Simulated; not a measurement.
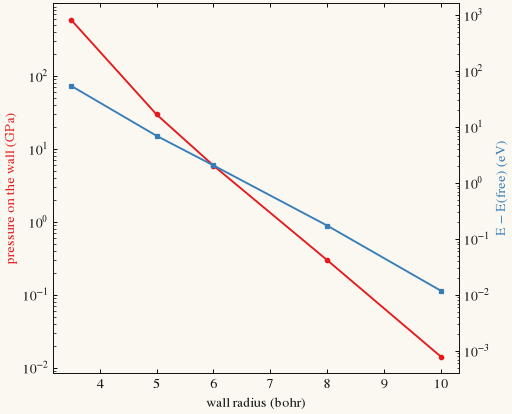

System: the protactinium ion Pa⁺, configuration [Rn] 5f2 7s2 (high spin). It is put inside a hard spherical wall of varying radius. Computed with the in-house radial solver: scalar-relativistic Kohn-Sham, PBEsol, spin-polarised, spherical densities, finite nucleus. The plot shows the pressure on the wall (left axis) and the energy above the free species (right axis).

> How do pressure and energy grow as the wall closes in?

The pressure grows from 0.014 GPa at 10 bohr through 5.9 GPa at 6 bohr to 590 GPa at 3.5 bohr, and the energy above the free species from 0.0119 eV through 2.06 eV to 54.1 eV. The pressure is −dE/dV with V = 4πR³/3.

Cost: 7 timed runs behind this needed 0.4 to 0.47 s of wall time each (median 0.44 s), on one thread (processor not recorded).
